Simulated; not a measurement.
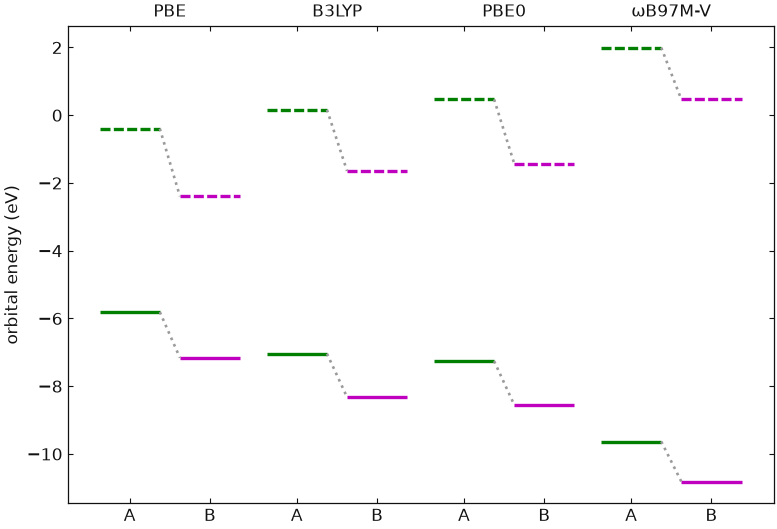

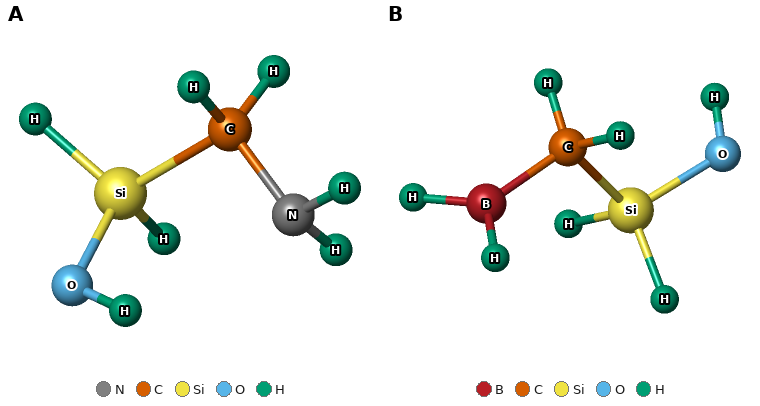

One change: A, CH₇NOSi (SMILES NC[SiH2]O), becomes B, CH₇BOSi (SMILES BC[SiH2]O). NH₂ on C is replaced by BH₂. HOMO (solid) and LUMO (dashed) computed in def2-TZVPP at PBE0-D4/def2-TZVP geometries, both minima by their frequencies, gas phase. Empty levels above zero depend strongly on the basis.

### What does the change do to HOMO and LUMO?

PBE: the HOMO falls by 1.35 eV, the LUMO falls by 2.00 eV, and the separation goes from 5.41 to 4.77 eV. B3LYP: the HOMO falls by 1.28 eV, the LUMO falls by 1.81 eV, and the separation goes from 7.20 to 6.68 eV. PBE0: the HOMO falls by 1.29 eV, the LUMO falls by 1.89 eV, and the separation goes from 7.73 to 7.12 eV. ωB97M-V: the HOMO falls by 1.18 eV, the LUMO falls by 1.53 eV, and the separation goes from 11.63 to 11.28 eV.

### Do the functionals agree on the effect?

They agree on the direction for both levels; the HOMO shift lies between −1.35 and −1.18 eV and the LUMO shift between −2.00 and −1.53 eV, while the separations themselves differ by up to 6.5 eV between functionals.

Known limits of this run: one conformer of each flexible molecule.
